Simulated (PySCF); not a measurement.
# C2H8BNO: core binding energies at several levels of theory, part 2 of 3

PySCF 2.14.0. Atoms count from 0. The steps go on from the part before.

## Step 6: X-ray photoelectron lines: PBE, X2C

The job: settings as JSON, then the geometry in Å.

```
{"job": {"kind": "xps", "xc": "PBE"}, "charge": 0, "multiplicity": 1}
C      2.393743     0.086547     0.551313
C      1.297098    -0.430886    -0.015909
O      0.445891     0.262227    -0.775934
B     -0.911466    -0.196471    -0.940351
N     -1.724980     0.458016     0.350941
H      3.063890    -0.553174     1.126598
H      2.653006     1.139414     0.416599
H      1.044747    -1.496374     0.113050
H     -1.454708     0.296920    -1.917478
H     -1.068934    -1.409517    -0.816582
H     -2.719361     0.229395     0.329696
H     -1.623590     1.474305     0.335208
H     -1.333822     0.122371     1.233441
```

Level: delta-SCF UKS PBE, pcX-2 on the ionised atom, pcseg-1 elsewhere, spin-free X2C.

Standard output:

```text
ground state, core basis on atom 0 (C), 141 functions
  cycle   1  E = -235.53258093  |g| = 7.20e-01
  cycle   2  E = -235.02921860  |g| = 1.65e+00
  cycle   3  E = -235.63275919  |g| = 3.40e-01
  cycle   4  E = -235.65365353  |g| = 1.53e-01
  cycle   5  E = -235.65826323  |g| = 7.41e-02
  cycle   6  E = -235.65980017  |g| = 1.37e-02
  cycle   7  E = -235.65984258  |g| = 3.88e-03
  cycle   8  E = -235.65984753  |g| = 8.88e-04
  cycle   9  E = -235.65984665  |g| = 2.74e-04
  E(ground) = -235.66004212 Eh
hole in C 1s of atom 0
  cycle   1  E = -224.49107823  |g| = 1.52e+00
  cycle   2  E = -223.29760525  |g| = 2.14e+00
  cycle   3  E = -224.87080126  |g| = 6.71e-01
  cycle   4  E = -224.92111053  |g| = 5.94e-01
  cycle   5  E = -225.05765881  |g| = 7.17e-02
  cycle   6  E = -225.05931883  |g| = 3.40e-02
  cycle   7  E = -225.05982269  |g| = 8.39e-03
  cycle   8  E = -225.05985170  |g| = 2.52e-03
  cycle   9  E = -225.05985528  |g| = 3.81e-04
  E(ion) = -225.06007883 Eh   <S^2> = 0.7649   hole on atom = 1.000   binding energy = 288.440 eV
ground state, core basis on atom 1 (C), 141 functions
  cycle   1  E = -235.66152868  |g| = 7.54e-02
  cycle   2  E = -235.66094657  |g| = 5.40e-02
  cycle   3  E = -235.66068092  |g| = 6.12e-02
  cycle   4  E = -235.66161808  |g| = 1.75e-02
  cycle   5  E = -235.66168641  |g| = 1.92e-03
  cycle   6  E = -235.66168716  |g| = 3.61e-04
  E(ground) = -235.66193647 Eh
hole in C 1s of atom 1
  cycle   1  E = -224.42610804  |g| = 1.52e+00
  cycle   2  E = -222.68130936  |g| = 2.45e+00
  cycle   3  E = -224.78516407  |g| = 6.42e-01
  cycle   4  E = -224.75767859  |g| = 6.77e-01
  cycle   5  E = -224.98028049  |g| = 1.04e-01
  cycle   6  E = -224.98379779  |g| = 4.87e-02
  cycle   7  E = -224.98487048  |g| = 1.28e-02
  cycle   8  E = -224.98494800  |g| = 5.02e-03
  cycle   9  E = -224.98496722  |g| = 1.45e-03
  cycle  10  E = -224.98497110  |g| = 1.07e-03
  cycle  11  E = -224.98497345  |g| = 4.97e-04
  E(ion) = -224.98530451 Eh   <S^2> = 0.7763   hole on atom = 1.000   binding energy = 290.526 eV
ground state, core basis on atom 2 (O), 141 functions
  cycle   1  E = -235.68638062  |g| = 1.15e-01
  cycle   2  E = -235.68517064  |g| = 8.77e-02
  cycle   3  E = -235.68451859  |g| = 1.02e-01
  cycle   4  E = -235.68652188  |g| = 1.81e-02
  cycle   5  E = -235.68660940  |g| = 1.07e-03
  cycle   6  E = -235.68660855  |g| = 3.63e-04
  E(ground) = -235.68664170 Eh
hole in O 1s of atom 2
  cycle   1  E = -215.13683539  |g| = 2.26e+00
  cycle   2  E = -214.03629173  |g| = 2.61e+00
  cycle   3  E = -215.69640683  |g| = 7.29e-01
  cycle   4  E = -215.72139779  |g| = 6.53e-01
  cycle   5  E = -215.96286728  |g| = 9.02e-02
  cycle   6  E = -215.96542205  |g| = 3.44e-02
  cycle   7  E = -215.96595412  |g| = 8.56e-03
  cycle   8  E = -215.96597949  |g| = 3.27e-03
  cycle   9  E = -215.96598478  |g| = 4.34e-04
  E(ion) = -215.96605541 Eh   <S^2> = 0.7564   hole on atom = 1.000   binding energy = 536.624 eV
ground state, core basis on atom 3 (B), 141 functions
  cycle   1  E = -235.65484165  |g| = 7.48e-02
  cycle   2  E = -235.65285548  |g| = 1.13e-01
  cycle   3  E = -235.65496837  |g| = 3.86e-02
  cycle   4  E = -235.65517291  |g| = 2.21e-02
  cycle   5  E = -235.65531249  |g| = 3.21e-03
  cycle   6  E = -235.65531371  |g| = 4.43e-04
  E(ground) = -235.65538311 Eh
hole in B 1s of atom 3
  cycle   1  E = -228.08729149  |g| = 1.19e+00
  cycle   2  E = -225.55331081  |g| = 2.31e+00
  cycle   3  E = -228.30214892  |g| = 6.11e-01
  cycle   4  E = -228.45658826  |g| = 3.21e-01
  cycle   5  E = -228.49916816  |g| = 1.09e-01
  cycle   6  E = -228.50313138  |g| = 4.91e-02
  cycle   7  E = -228.50415781  |g| = 2.29e-02
  cycle   8  E = -228.50442760  |g| = 4.16e-03
  cycle   9  E = -228.50443433  |g| = 2.04e-03
  cycle  10  E = -228.50443588  |g| = 4.96e-04
  E(ion) = -228.50447584 Eh   <S^2> = 0.7620   hole on atom = 1.000   binding energy = 194.586 eV
ground state, core basis on atom 4 (N), 141 functions
  cycle   1  E = -235.66936192  |g| = 9.16e-02
  cycle   2  E = -235.66917869  |g| = 3.74e-02
  cycle   3  E = -235.66899850  |g| = 4.85e-02
  cycle   4  E = -235.66945790  |g| = 4.60e-03
  cycle   5  E = -235.66946394  |g| = 1.15e-03
  cycle   6  E = -235.66946426  |g| = 4.28e-04
  E(ground) = -235.66945170 Eh
hole in N 1s of atom 4
  cycle   1  E = -220.03312432  |g| = 1.87e+00
  cycle   2  E = -210.36114572  |g| = 3.91e+00
  cycle   3  E = -220.23009471  |g| = 8.98e-01
  cycle   4  E = -220.52548235  |g| = 6.19e-01
  cycle   5  E = -220.68856778  |g| = 1.98e-01
  cycle   6  E = -220.70238954  |g| = 8.27e-02
  cycle   7  E = -220.70550373  |g| = 1.31e-02
  cycle   8  E = -220.70558614  |g| = 4.63e-03
  cycle   9  E = -220.70559218  |g| = 3.30e-03
  cycle  10  E = -220.70559742  |g| = 8.75e-04
  cycle  11  E = -220.70559737  |g| = 1.58e-04
  E(ion) = -220.70559398 Eh   <S^2> = 0.7589   hole on atom = 1.000   binding energy = 407.187 eV
```

It took 26 s on 1 thread of Intel Xeon Platinum 8259CL at 2.50GHz, shared host; peak memory 0.51 GiB.

Binding energies by hole, beside the orbital energy of the ground state; the difference holds orbital relaxation and, for a density functional, its self-interaction error:

```csv
hole,stands for,environment,ΔSCF (eV),−ε (eV),⟨S²⟩
C1s on C0,C0,β carbon of an enol-ether or enamine type C=C,288.44,268.0,0.765
C1s on C1,C1,alkene carbon bearing oxygen,290.53,269.8,0.776
O1s on O2,O2,"oxygen bonded to C, B",536.62,510.2,0.756
B1s on B3,B3,"boron bonded to N, O, 2 H",194.59,176.6,0.762
N1s on N4,N4,donor nitrogen of a Lewis adduct,407.19,383.1,0.759
```

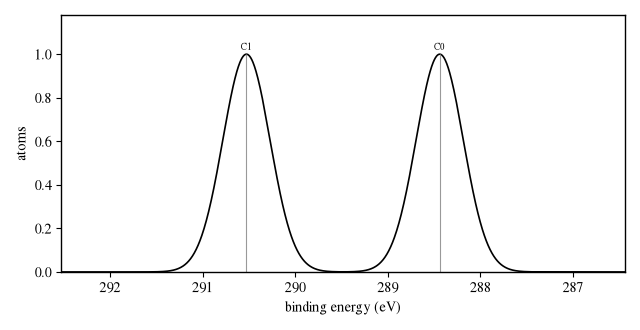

The C1s photoelectron lines, weighted by the number of atoms. Lines are broadened to a width of 0.60 eV (Gaussian).

## Step 7: X-ray photoelectron lines: HF, X2C

Settings changed since step 6:

```diff
@@ -1,2 +1,2 @@
-{"job": {"kind": "xps", "xc": "PBE"}, "charge": 0, "multiplicity": 1}
+{"job": {"kind": "xps", "xc": "HF"}, "charge": 0, "multiplicity": 1}
 C      2.393743     0.086547     0.551313
```

With the program's defaults for keys left out, this is: delta-SCF UKS HF, pcX-2 on the ionised atom, pcseg-1 elsewhere, spin-free X2C.

Standard output:

```text
ground state, core basis on atom 0 (C), 141 functions
  cycle   1  E = -234.38370460  |g| = 5.79e-01
  cycle   2  E = -234.45885210  |g| = 3.00e-01
  cycle   3  E = -234.47635673  |g| = 7.52e-02
  cycle   4  E = -234.47788577  |g| = 1.49e-02
  cycle   5  E = -234.47795530  |g| = 5.57e-03
  cycle   6  E = -234.47796547  |g| = 1.20e-03
  cycle   7  E = -234.47796660  |g| = 4.30e-04
  E(ground) = -234.47796660 Eh
hole in C 1s of atom 0
  cycle   1  E = -223.28149784  |g| = 1.49e+00
  cycle   2  E = -223.62189869  |g| = 8.30e-01
  cycle   3  E = -223.84499312  |g| = 1.21e-01
  cycle   4  E = -223.85181371  |g| = 4.39e-02
  cycle   5  E = -223.85296998  |g| = 2.05e-02
  cycle   6  E = -223.85379752  |g| = 1.22e-02
  cycle   7  E = -223.85418198  |g| = 7.21e-03
  cycle   8  E = -223.85439277  |g| = 4.44e-03
  cycle   9  E = -223.85449260  |g| = 1.59e-03
  cycle  10  E = -223.85450466  |g| = 6.71e-04
  cycle  11  E = -223.85450611  |g| = 3.09e-04
  E(ion) = -223.85450611 Eh   <S^2> = 0.8211   hole on atom = 1.000   binding energy = 289.079 eV
ground state, core basis on atom 1 (C), 141 functions
  cycle   1  E = -234.48123494  |g| = 2.92e-02
  cycle   2  E = -234.48132655  |g| = 6.65e-03
  cycle   3  E = -234.48133518  |g| = 3.32e-03
  cycle   4  E = -234.48133763  |g| = 3.48e-04
  E(ground) = -234.48133763 Eh
hole in C 1s of atom 1
  cycle   1  E = -223.20345251  |g| = 1.49e+00
  cycle   2  E = -223.48763611  |g| = 9.16e-01
  cycle   3  E = -223.75712788  |g| = 1.42e-01
  cycle   4  E = -223.76703636  |g| = 3.94e-02
  cycle   5  E = -223.76876649  |g| = 2.61e-02
  cycle   6  E = -223.77098431  |g| = 2.21e-02
  cycle   7  E = -223.77348528  |g| = 2.05e-02
  cycle   8  E = -223.77663648  |g| = 1.73e-02
  cycle   9  E = -223.77966074  |g| = 1.24e-02
  cycle  10  E = -223.77983642  |g| = 5.68e-03
  cycle  11  E = -223.78003410  |g| = 1.30e-03
  cycle  12  E = -223.78003178  |g| = 1.10e-03
  cycle  13  E = -223.78003677  |g| = 2.82e-04
  E(ion) = -223.78003677 Eh   <S^2> = 1.1750   hole on atom = 1.000   binding energy = 291.197 eV
ground state, core basis on atom 2 (O), 141 functions
  cycle   1  E = -234.50953064  |g| = 3.68e-02
  cycle   2  E = -234.50964594  |g| = 8.14e-03
  cycle   3  E = -234.50965612  |g| = 4.87e-03
  cycle   4  E = -234.50966012  |g| = 5.56e-04
  cycle   5  E = -234.50966027  |g| = 2.07e-04
  E(ground) = -234.50966027 Eh
hole in O 1s of atom 2
  cycle   1  E = -213.96422619  |g| = 2.21e+00
  cycle   2  E = -214.48318175  |g| = 1.17e+00
  cycle   3  E = -214.78123133  |g| = 1.11e-01
  cycle   4  E = -214.78526276  |g| = 2.69e-02
  cycle   5  E = -214.78569583  |g| = 1.30e-02
  cycle   6  E = -214.78588750  |g| = 5.36e-03
  cycle   7  E = -214.78592130  |g| = 1.89e-03
  cycle   8  E = -214.78592900  |g| = 1.34e-03
  cycle   9  E = -214.78593534  |g| = 1.27e-03
  cycle  10  E = -214.78594114  |g| = 1.26e-03
  cycle  11  E = -214.78594638  |g| = 1.26e-03
  cycle  12  E = -214.78595627  |g| = 1.25e-03
  cycle  13  E = -214.78602162  |g| = 1.21e-03
  cycle  14  E = -214.78617301  |g| = 2.11e-03
  cycle  15  E = -214.78584699  |g| = 1.41e-03
  cycle  16  E = -214.78601004  |g| = 2.01e-03
  cycle  17  E = -214.78618470  |g| = 5.72e-04
  cycle  18  E = -214.78618511  |g| = 1.06e-04
  E(ion) = -214.78618511 Eh   <S^2> = 0.8203   hole on atom = 1.000   binding energy = 536.703 eV
ground state, core basis on atom 3 (B), 141 functions
  cycle   1  E = -234.47308212  |g| = 4.22e-02
  cycle   2  E = -234.47328697  |g| = 2.41e-02
  cycle   3  E = -234.47338757  |g| = 3.43e-03
  cycle   4  E = -234.47339049  |g| = 5.84e-04
  cycle   5  E = -234.47339064  |g| = 2.41e-04
  E(ground) = -234.47339064 Eh
hole in B 1s of atom 3
  cycle   1  E = -226.88636900  |g| = 1.16e+00
  cycle   2  E = -227.20151852  |g| = 4.57e-01
  cycle   3  E = -227.28493668  |g| = 9.37e-02
  cycle   4  E = -227.28906443  |g| = 2.41e-02
  cycle   5  E = -227.28953656  |g| = 1.38e-02
  cycle   6  E = -227.28984956  |g| = 8.33e-03
  cycle   7  E = -227.29002594  |g| = 3.85e-03
  cycle   8  E = -227.29006524  |g| = 1.50e-03
  cycle   9  E = -227.29006945  |g| = 5.89e-04
  cycle  10  E = -227.29007016  |g| = 3.25e-04
  E(ion) = -227.29007016 Eh   <S^2> = 0.7825   hole on atom = 1.000   binding energy = 195.468 eV
ground state, core basis on atom 4 (N), 141 functions
  cycle   1  E = -234.48768230  |g| = 2.83e-02
  cycle   2  E = -234.48775056  |g| = 4.21e-03
  cycle   3  E = -234.48775427  |g| = 2.27e-03
  cycle   4  E = -234.48775530  |g| = 3.85e-04
  E(ground) = -234.48775530 Eh
hole in N 1s of atom 4
  cycle   1  E = -218.83004407  |g| = 1.83e+00
  cycle   2  E = -219.26069948  |g| = 9.53e-01
  cycle   3  E = -219.49467950  |g| = 1.05e-01
  cycle   4  E = -219.49849475  |g| = 2.33e-02
  cycle   5  E = -219.49897656  |g| = 1.52e-02
  cycle   6  E = -219.49925037  |g| = 6.87e-03
  cycle   7  E = -219.49932943  |g| = 2.03e-03
  cycle   8  E = -219.49933577  |g| = 7.93e-04
  cycle   9  E = -219.49933639  |g| = 2.08e-04
  E(ion) = -219.49933639 Eh   <S^2> = 0.7761   hole on atom = 1.000   binding energy = 407.856 eV
```

Wall time 21 s (1 thread of Intel Xeon Platinum 8259CL at 2.50GHz, shared host); peak memory 0.49 GiB.

Binding energies by hole, beside the orbital energy of the ground state; the difference holds orbital relaxation and, for a density functional, its self-interaction error:

```csv
hole,stands for,environment,ΔSCF (eV),−ε (eV),⟨S²⟩
C1s on C0,C0,β carbon of an enol-ether or enamine type C=C,289.08,304.7,0.821
C1s on C1,C1,alkene carbon bearing oxygen,291.20 (doubtful),306.9,1.175
O1s on O2,O2,"oxygen bonded to C, B",536.70,559.1,0.820
B1s on B3,B3,"boron bonded to N, O, 2 H",195.47,206.4,0.783
N1s on N4,N4,donor nitrogen of a Lewis adduct,407.86,426.1,0.776
```

Doubtful: the ion did not converge, its hole moved, or its ⟨S²⟩ is well above 0.75.

## Step 8: Core holes by ΔSCF: SCAN, X2C

Settings changed since step 7:

```diff
@@ -1,2 +1,2 @@
-{"job": {"kind": "xps", "xc": "HF"}, "charge": 0, "multiplicity": 1}
+{"job": {"kind": "xps", "basis": "pcX-1"}, "charge": 0, "multiplicity": 1}
 C      2.393743     0.086547     0.551313
```

With the program's defaults for keys left out, this is: delta-SCF UKS SCAN, pcX-1 on the ionised atom, pcseg-1 elsewhere, spin-free X2C.

Standard output:

```text
ground state, core basis on atom 0 (C), 120 functions
  cycle   1  E = -235.72259214  |g| = 6.57e-01
  cycle   2  E = -235.54272411  |g| = 1.16e+00
  cycle   3  E = -235.81174864  |g| = 2.42e-01
  cycle   4  E = -235.82360481  |g| = 8.11e-02
  cycle   5  E = -235.82489796  |g| = 3.92e-02
  cycle   6  E = -235.82533601  |g| = 7.41e-03
  cycle   7  E = -235.82534950  |g| = 2.34e-03
  cycle   8  E = -235.82535177  |g| = 6.34e-04
  cycle   9  E = -235.82535101  |g| = 2.01e-04
  E(ground) = -235.83639833 Eh
hole in C 1s of atom 0
  cycle   1  E = -224.62425486  |g| = 1.50e+00
  cycle   2  E = -223.85375149  |g| = 1.85e+00
  cycle   3  E = -225.03599467  |g| = 6.16e-01
  cycle   4  E = -225.11980584  |g| = 4.36e-01
  cycle   5  E = -225.19313426  |g| = 6.91e-02
  cycle   6  E = -225.19465908  |g| = 2.72e-02
  cycle   7  E = -225.19504011  |g| = 5.71e-03
  cycle   8  E = -225.19506124  |g| = 2.44e-03
  cycle   9  E = -225.19506642  |g| = 1.04e-03
  cycle  10  E = -225.19506802  |g| = 4.23e-04
  E(ion) = -225.20647159 Eh   <S^2> = 0.7754   hole on atom = 1.000   binding energy = 289.255 eV
ground state, core basis on atom 1 (C), 120 functions
  cycle   1  E = -235.82457420  |g| = 5.40e-02
  cycle   2  E = -235.82176440  |g| = 1.13e-01
  cycle   3  E = -235.82523765  |g| = 1.24e-02
  cycle   4  E = -235.82526271  |g| = 7.16e-03
  cycle   5  E = -235.82527258  |g| = 8.24e-04
  cycle   6  E = -235.82527129  |g| = 1.97e-04
  E(ground) = -235.83629328 Eh
hole in C 1s of atom 1
  cycle   1  E = -224.54948702  |g| = 1.50e+00
  cycle   2  E = -223.43612215  |g| = 2.08e+00
  cycle   3  E = -224.95952787  |g| = 5.59e-01
  cycle   4  E = -224.98423906  |g| = 4.90e-01
  cycle   5  E = -225.10682458  |g| = 1.17e-01
  cycle   6  E = -225.11210037  |g| = 3.71e-02
  cycle   7  E = -225.11296837  |g| = 1.24e-02
  cycle   8  E = -225.11324987  |g| = 8.84e-03
  cycle   9  E = -225.11346593  |g| = 5.94e-03
  cycle  10  E = -225.11358124  |g| = 3.35e-03
  cycle  11  E = -225.11359901  |g| = 1.69e-03
  cycle  12  E = -225.11360277  |g| = 7.92e-04
  cycle  13  E = -225.11360465  |g| = 1.93e-04
  E(ion) = -225.12441070 Eh   <S^2> = 0.8601   hole on atom = 1.000   binding energy = 291.485 eV
ground state, core basis on atom 2 (O), 120 functions
  cycle   1  E = -235.82734245  |g| = 4.02e-02
  cycle   2  E = -235.82643164  |g| = 6.69e-02
  cycle   3  E = -235.82759514  |g| = 1.51e-02
  cycle   4  E = -235.82764287  |g| = 8.18e-03
  cycle   5  E = -235.82765444  |g| = 1.70e-03
  cycle   6  E = -235.82765609  |g| = 2.36e-04
  E(ground) = -235.83558811 Eh
hole in O 1s of atom 2
  cycle   1  E = -215.24735360  |g| = 2.23e+00
  cycle   2  E = -214.58951332  |g| = 2.27e+00
  cycle   3  E = -215.87898651  |g| = 6.26e-01
  cycle   4  E = -215.92297162  |g| = 5.00e-01
  cycle   5  E = -216.06556290  |g| = 6.66e-02
  cycle   6  E = -216.06713768  |g| = 2.33e-02
  cycle   7  E = -216.06739695  |g| = 6.61e-03
  cycle   8  E = -216.06741644  |g| = 2.79e-03
  cycle   9  E = -216.06742141  |g| = 1.09e-03
  cycle  10  E = -216.06742339  |g| = 7.42e-04
  cycle  11  E = -216.06742769  |g| = 5.76e-04
  cycle  12  E = -216.06743112  |g| = 2.92e-04
  E(ion) = -216.07818276 Eh   <S^2> = 0.7622   hole on atom = 1.000   binding energy = 537.626 eV
ground state, core basis on atom 3 (B), 120 functions
  cycle   1  E = -235.82435714  |g| = 3.18e-02
  cycle   2  E = -235.82420518  |g| = 3.85e-02
  cycle   3  E = -235.82445341  |g| = 1.19e-02
  cycle   4  E = -235.82447331  |g| = 5.42e-03
  cycle   5  E = -235.82448267  |g| = 1.48e-03
  cycle   6  E = -235.82448081  |g| = 2.59e-04
  E(ground) = -235.83717056 Eh
hole in B 1s of atom 3
  cycle   1  E = -228.23896443  |g| = 1.17e+00
  cycle   2  E = -226.36455352  |g| = 2.04e+00
  cycle   3  E = -228.48506093  |g| = 5.36e-01
  cycle   4  E = -228.61290388  |g| = 2.46e-01
  cycle   5  E = -228.63925067  |g| = 8.04e-02
  cycle   6  E = -228.64179632  |g| = 2.75e-02
  cycle   7  E = -228.64214381  |g| = 8.18e-03
  cycle   8  E = -228.64216895  |g| = 5.46e-03
  cycle   9  E = -228.64218518  |g| = 1.66e-03
  cycle  10  E = -228.64218662  |g| = 1.69e-03
  cycle  11  E = -228.64218858  |g| = 5.92e-04
  cycle  12  E = -228.64218865  |g| = 2.62e-04
  E(ion) = -228.65585292 Eh   <S^2> = 0.7692   hole on atom = 1.000   binding energy = 195.414 eV
ground state, core basis on atom 4 (N), 120 functions
  cycle   1  E = -235.82538459  |g| = 3.36e-02
  cycle   2  E = -235.82517608  |g| = 4.41e-02
  cycle   3  E = -235.82555114  |g| = 4.58e-03
  cycle   4  E = -235.82555203  |g| = 3.83e-03
  cycle   5  E = -235.82555553  |g| = 8.19e-04
  cycle   6  E = -235.82555608  |g| = 1.76e-04
  E(ground) = -235.83448299 Eh
hole in N 1s of atom 4
  cycle   1  E = -220.15534774  |g| = 1.85e+00
  cycle   2  E = -216.76649216  |g| = 2.72e+00
  cycle   3  E = -220.49673018  |g| = 7.69e-01
  cycle   4  E = -220.77495520  |g| = 3.38e-01
  cycle   5  E = -220.81197499  |g| = 1.85e-01
  cycle   6  E = -220.82194289  |g| = 8.94e-02
  cycle   7  E = -220.82560602  |g| = 2.22e-02
  cycle   8  E = -220.82586209  |g| = 9.47e-03
  cycle   9  E = -220.82590749  |g| = 1.76e-03
  cycle  10  E = -220.82590946  |g| = 9.28e-04
  cycle  11  E = -220.82591037  |g| = 2.57e-04
  E(ion) = -220.83458251 Eh   <S^2> = 0.7642   hole on atom = 1.000   binding energy = 408.168 eV
```

Wall time 33 s (1 thread of Intel Xeon Platinum 8259CL at 2.50GHz, shared host); peak memory 0.41 GiB.

The holes in one table. −ε is the ground-state orbital energy:

```csv
hole,stands for,environment,ΔSCF (eV),−ε (eV),⟨S²⟩
C1s on C0,C0,β carbon of an enol-ether or enamine type C=C,289.26,272.4,0.775
C1s on C1,C1,alkene carbon bearing oxygen,291.49 (doubtful),274.5,0.860
O1s on O2,O2,"oxygen bonded to C, B",537.63,516.0,0.762
B1s on B3,B3,"boron bonded to N, O, 2 H",195.41,179.5,0.769
N1s on N4,N4,donor nitrogen of a Lewis adduct,408.17,388.2,0.764
```

Doubtful: the ion did not converge, its hole moved, or its ⟨S²⟩ is well above 0.75.

[end of part 2 of 3]
